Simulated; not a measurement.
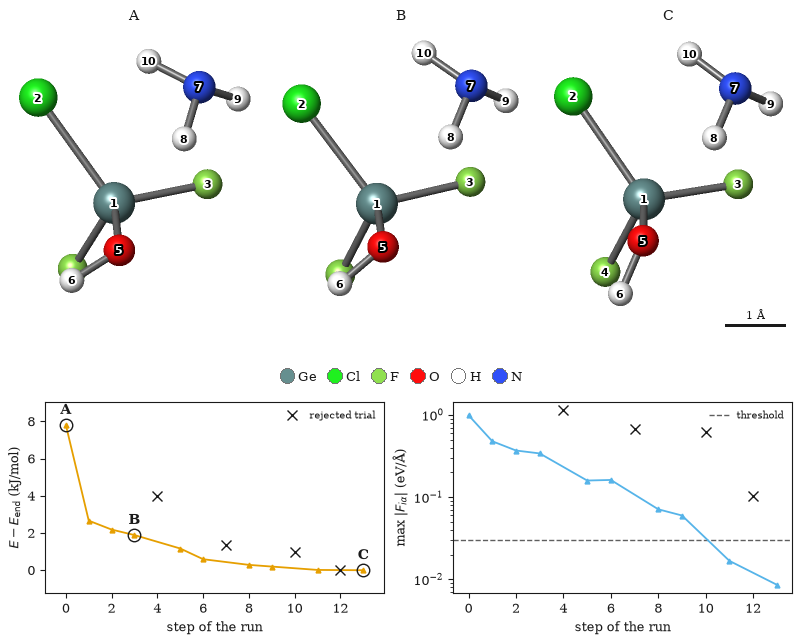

Frames of a relaxation of GeNH4OClF2, marked on the history of the run. A ball-and-stick model, seen from a free direction.

The run was meant to prepare an end point of a later path (reaction) calculation, from a guessed geometry; whether the relaxed structure still is that end point isn't judged here.

The calculation used RKS PBE0/def2-SVP. Settings: no spin polarisation; force threshold 0.03 eV/Å; at most 50 steps.

**What happens along the run?**

Over 9 accepted moves (13 points after the start) the energy falls by 7.81 kJ/mol. The largest force component goes from 0.99 to 0.0086 eV/Å. The line search rejected the trial steps at points 4, 7, 10, 12 of the run, counted from 0. The forces were under the threshold at step 11 (counted from 0), but the run went on from there. The largest move after the best rigid fit is that of H6, 0.37 Å. By element the largest moves are H 0.37 Å, O 0.25 Å, Cl 0.14 Å, F 0.12 Å, Ge 0.09 Å, N 0.04 Å. Near-neighbour distances that change, for instance: Ge1–Cl2 2.187 → 2.115 Å, N7–H10 1.034 → 1.014 Å, Ge1–F3 1.709 → 1.717 Å, Ge1–F4 1.717 → 1.721 Å. Among the angles between lasting bonds that change: F3–Ge1–O5 110.5° → 113.3°, F4–Ge1–O5 107.6° → 105.0°, Cl2–Ge1–F4 104.6° → 107.1°. Among other motions, groups turn about Ge1–O5 by about 40°. The run took 41 s on 4 threads of Arm Neoverse V1, on a shared host, peak memory 0.35 GiB. From step 0 to 3: H10 moves most (0.24 Å), energy −5.92 kJ/mol. From step 3 to 13: H6 moves most (0.30 Å), energy −1.89 kJ/mol.

Limits of the set-up: the start holds two separate molecules, 2.3 Å apart at their closest, whose relative position is a soft coordinate and is computed without a dispersion correction.
